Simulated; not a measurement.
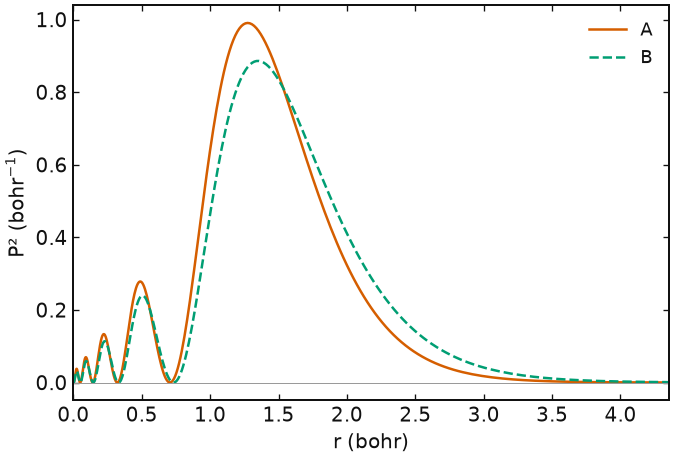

Two nuclei with the same 101 electrons, [Rn] 5f14 7s1 (high spin), were computed: No⁺; Rf³⁺. All numbers are computed, not measured: scalar-relativistic Kohn-Sham, LB94 model potential, spin-polarised, spherical densities, finite nucleus (the in-house radial solver).

The plot shows P² of the 6p down orbital in both runs (large components where relativistic).

Which curve belongs to which run?

A is Rf³⁺ (⟨r⟩ = 1.43 bohr, eigenvalue −69.9 eV); B is No⁺ (⟨r⟩ = 1.55 bohr, eigenvalue −39.6 eV). The larger nuclear charge pulls the orbital in.

Timing: of two timed runs behind this, the shorter needed 7.4 s of wall time and the longer 10 s, on one thread (processor not recorded).
